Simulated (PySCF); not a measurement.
Run report: C₂H₈P (charge +1), interaction-energy calculation

System: C₂H₈P, charge +1, SMILES C=C.[PH4+].
Method: wB97M-D3(BJ)/def2-TZVPD interaction energy, counterpoise and uncorrected, gas phase (PySCF 2.14.0).

The geometry comes from this level: PBE0-D3(BJ)/def2-SVPD.

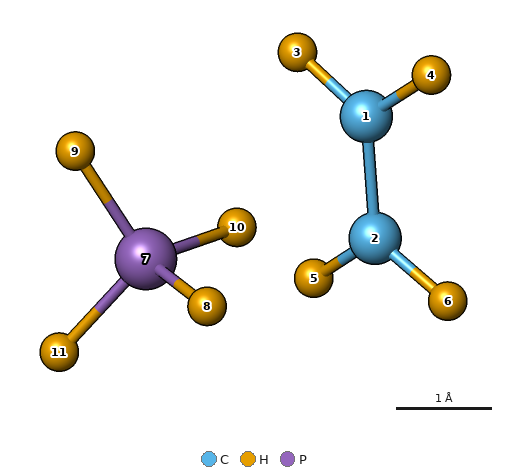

Figure 1. The structure as given in the input (ball-and-stick view, seen at a tilt; atoms are numbered from 1 in the order of the input).

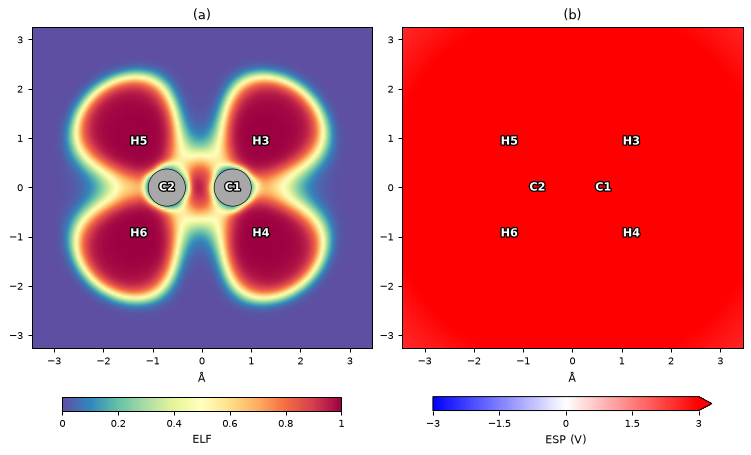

Figure 2. (a) ELF; (b) electrostatic potential on the plane of atoms H5, C2 and H6. Grey discs, where drawn, cover atomic cores. Atoms in the plane: C and H. C–C (1.34 Å): the ELF peaks at about 0.95 between the atoms; a multiple bond by its length, whose ELF region spreads away from the axis. C–H (1.09 Å): the ELF climbs to about 1 towards the hydrogen, as it does in any bond to H; a covalent bond by its length. The potential has no marked negative region in this plane.

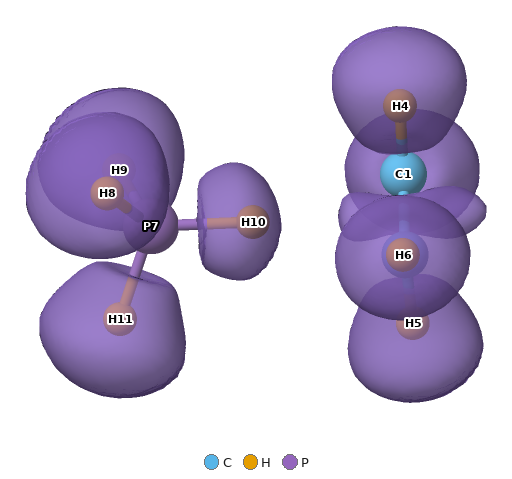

Figure 3. Isosurface of the electron localisation function at 0.8 (purple), seen at a tilt. Core shells and regions of very low density are left out. The ELF exceeds this value in one region between bonded C–C atoms (shared pairs) and eight regions around hydrogen nuclei. Values along some short contacts: C–C (1.34 Å): the ELF peaks at about 0.95 between the atoms; a multiple bond by its length, whose ELF region spreads away from the axis.

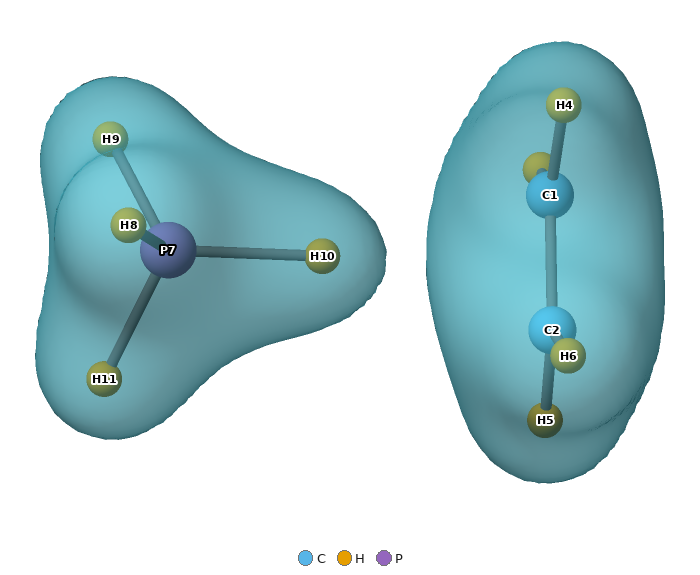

Figure 4. Isosurface of the total electron density at 0.2 e/Å³ (cyan), seen at a tilt. At this value the surface falls into two separate pieces. It is pinched off along the C···H (2.25 Å) contacts. On the grid the lowest density along these lines, outside the cores, is 0.15 e/Å³ (C···H, 2.25 Å), 2.3 e/Å³ (C–C, 1.34 Å), 1.9 e/Å³ (C–H, 1.09 Å) and 1.2 e/Å³ (P–H, 1.41 Å).

The input that produced these results follows, with the program's output.

Input file
```
{"job": {"kind": "inter", "xc": "wB97M-D3(BJ)", "basis": "def2-TZVPD", "pairs": false}, "charge": 1, "multiplicity": 1, "parts": [{"atoms": "0-5", "charge": 0, "multiplicity": 1}, {"atoms": "6-10", "charge": 1, "multiplicity": 1}]}
C     -0.492540    -0.064705     0.215773
C      0.836101     0.012770     0.074073
H     -1.135981     0.801986     0.041466
H     -0.977261    -0.979178     0.568651
H      1.324728     0.945210    -0.221516
H      1.485850    -0.835708     0.305290
P     -0.184584    -1.050894    -3.294831
H      0.087975    -2.424204    -3.457773
H     -1.500764    -0.817468    -3.742368
H     -0.028191    -0.644717    -1.911136
H      0.689795    -0.335863    -4.138177
```

The first line tells a small driver script what to run in PySCF; the rest is the geometry in Å.

Launch command:
```bash
OMP_NUM_THREADS=1 python <driver script> task.json out
```

What the program printed
```
part 1, own basis, geometry of the cluster
coarse grid: 20248 points
cycle   1  E = -78.6234236901  dE =  1.800e-02  |g| = 1.540e-01  |ddm| = 1.587e+00
cycle   2  E = -78.6288432558  dE = -5.420e-03  |g| = 8.121e-02  |ddm| = 2.453e-01
cycle   3  E = -78.6304597789  dE = -1.617e-03  |g| = 1.523e-02  |ddm| = 7.948e-02
cycle   4  E = -78.6305399787  dE = -8.020e-05  |g| = 1.749e-03  |ddm| = 2.543e-02
cycle   5  E = -78.6305418046  dE = -1.826e-06  |g| = 3.632e-04  |ddm| = 4.150e-03
final grid: 43904 points
cycle   6  E = -78.6305378108  dE = -1.308e-07  |g| = 1.344e-04  |ddm| = 2.686e-03
cycle   7  E = -78.6305378255  dE = -1.470e-08  |g| = 6.304e-05  |ddm| = 5.679e-04
cycle   8  E = -78.6305378275  dE = -1.919e-09  |g| = 2.852e-05  |ddm| = 1.858e-04
cycle   9  E = -78.6305378279  dE = -4.487e-10  |g| = 3.775e-06  |ddm| = 1.018e-04
converged SCF energy = -78.6305378279

part 2, own basis, geometry of the cluster
coarse grid: 16304 points
cycle   1  E = -343.4581355721  dE =  1.196e-01  |g| = 2.823e-01  |ddm| = 1.390e+00
cycle   2  E = -343.4863410752  dE = -2.821e-02  |g| = 1.356e-01  |ddm| = 3.464e-01
cycle   3  E = -343.4897283969  dE = -3.387e-03  |g| = 2.032e-02  |ddm| = 1.782e-01
cycle   4  E = -343.4898532098  dE = -1.248e-04  |g| = 4.455e-03  |ddm| = 2.780e-02
cycle   5  E = -343.4898639858  dE = -1.078e-05  |g| = 7.683e-04  |ddm| = 8.417e-03
cycle   6  E = -343.4898645539  dE = -5.680e-07  |g| = 1.591e-04  |ddm| = 2.798e-03
final grid: 33416 points
cycle   7  E = -343.4898635386  dE = -3.507e-08  |g| = 8.482e-05  |ddm| = 6.924e-04
cycle   8  E = -343.4898635417  dE = -3.056e-09  |g| = 4.538e-05  |ddm| = 1.068e-04
cycle   9  E = -343.4898635421  dE = -3.822e-10  |g| = 9.145e-06  |ddm| = 4.787e-05
converged SCF energy = -343.4898635421

part 1, own basis, relaxed alone
coarse grid: 20248 points
cycle   1  E = -78.6236373235  dE =  3.226e-02  |g| = 1.578e-01  |ddm| = 1.593e+00
cycle   2  E = -78.6291717299  dE = -5.534e-03  |g| = 8.449e-02  |ddm| = 2.539e-01
cycle   3  E = -78.6309173009  dE = -1.746e-03  |g| = 1.506e-02  |ddm| = 8.209e-02
cycle   4  E = -78.6309962041  dE = -7.890e-05  |g| = 1.738e-03  |ddm| = 2.536e-02
cycle   5  E = -78.6309980099  dE = -1.806e-06  |g| = 3.613e-04  |ddm| = 3.924e-03
final grid: 43904 points
cycle   6  E = -78.6309981468  dE = -1.255e-07  |g| = 1.334e-04  |ddm| = 2.893e-03
cycle   7  E = -78.6309981609  dE = -1.410e-08  |g| = 6.331e-05  |ddm| = 5.541e-04
cycle   8  E = -78.6309981628  dE = -1.860e-09  |g| = 2.741e-05  |ddm| = 1.728e-04
cycle   9  E = -78.6309981632  dE = -4.376e-10  |g| = 1.376e-06  |ddm| = 9.781e-05
converged SCF energy = -78.6309981632

part 2, own basis, relaxed alone
coarse grid: 16304 points
cycle   1  E = -343.4598118102  dE =  1.374e-01  |g| = 2.813e-01  |ddm| = 1.401e+00
cycle   2  E = -343.4879796189  dE = -2.817e-02  |g| = 1.340e-01  |ddm| = 3.437e-01
cycle   3  E = -343.4912645415  dE = -3.285e-03  |g| = 2.034e-02  |ddm| = 1.772e-01
cycle   4  E = -343.4913882060  dE = -1.237e-04  |g| = 4.427e-03  |ddm| = 2.793e-02
cycle   5  E = -343.4913988688  dE = -1.066e-05  |g| = 7.630e-04  |ddm| = 8.360e-03
cycle   6  E = -343.4913994258  dE = -5.571e-07  |g| = 1.564e-04  |ddm| = 2.780e-03
final grid: 33416 points
cycle   7  E = -343.4913927804  dE = -3.272e-08  |g| = 8.476e-05  |ddm| = 1.010e-03
cycle   8  E = -343.4913927832  dE = -2.757e-09  |g| = 4.458e-05  |ddm| = 1.676e-04
cycle   9  E = -343.4913927835  dE = -3.483e-10  |g| = 8.539e-06  |ddm| = 4.734e-05
converged SCF energy = -343.4913927835

cluster
final grid: 77320 points
cycle   1  E = -422.1300640826  dE = -1.494e-02  |g| = 5.345e-02  |ddm| = 8.570e-01
cycle   2  E = -422.1318118938  dE = -1.748e-03  |g| = 1.885e-02  |ddm| = 1.355e-01
cycle   3  E = -422.1320471014  dE = -2.352e-04  |g| = 6.850e-03  |ddm| = 4.046e-02
cycle   4  E = -422.1320996027  dE = -5.250e-05  |g| = 1.788e-03  |ddm| = 2.780e-02
cycle   5  E = -422.1321007524  dE = -1.150e-06  |g| = 6.217e-04  |ddm| = 5.419e-03
cycle   6  E = -422.1321008785  dE = -1.261e-07  |g| = 1.897e-04  |ddm| = 2.536e-03
cycle   7  E = -422.1321008892  dE = -1.071e-08  |g| = 5.157e-05  |ddm| = 5.568e-04
cycle   8  E = -422.1321008900  dE = -8.343e-10  |g| = 7.162e-06  |ddm| = 1.189e-04
converged SCF energy = -422.1321008900

part 1 in the basis of the cluster
final grid: 77320 points
cycle   1  E = -78.6306387793  dE = -1.004e-04  |g| = 2.033e-03  |ddm| = 3.419e-01
cycle   2  E = -78.6306425685  dE = -3.789e-06  |g| = 4.512e-04  |ddm| = 4.873e-02
cycle   3  E = -78.6306428166  dE = -2.481e-07  |g| = 1.284e-04  |ddm| = 1.016e-02
cycle   4  E = -78.6306428227  dE = -6.047e-09  |g| = 3.241e-05  |ddm| = 3.275e-04
cycle   5  E = -78.6306428234  dE = -7.668e-10  |g| = 4.646e-06  |ddm| = 2.130e-04
converged SCF energy = -78.6306428234

part 2 in the basis of the cluster
final grid: 77320 points
cycle   1  E = -343.4899047311  dE = -5.141e-05  |g| = 9.527e-04  |ddm| = 3.502e-01
cycle   2  E = -343.4899050127  dE = -2.816e-07  |g| = 9.798e-05  |ddm| = 2.998e-02
cycle   3  E = -343.4899050171  dE = -4.382e-09  |g| = 1.210e-05  |ddm| = 3.581e-03
cycle   4  E = -343.4899050171  dE = -3.411e-11  |g| = 4.634e-06  |ddm| = 1.412e-04
converged SCF energy = -343.4899050171

Interaction energy (kcal/mol)
  counterpoise       -8.877
  uncorrected        -8.975
  dispersion part    -1.627
  deformation         1.259
  binding            -7.617

Decomposition of the uncorrected value (kcal/mol)
  electrostatic      -9.053
  Pauli              12.361
  orbital           -10.656
  dispersion         -1.627

Charge of each part in the cluster: 0.071 0.929
```

Summary

```tsv
quantity	value
outcome	converged
total energy	−422.142047 hartree
interaction energy, counterpoise-corrected	−8.88 kcal/mol
HOMO	−14.46 eV
LUMO	−3.86 eV
hardware	1 CPU thread, shared host
wall time	48 s
peak memory	0.62 GiB
```

Hardware: one thread of Arm Neoverse V1. The machine was shared with other jobs.
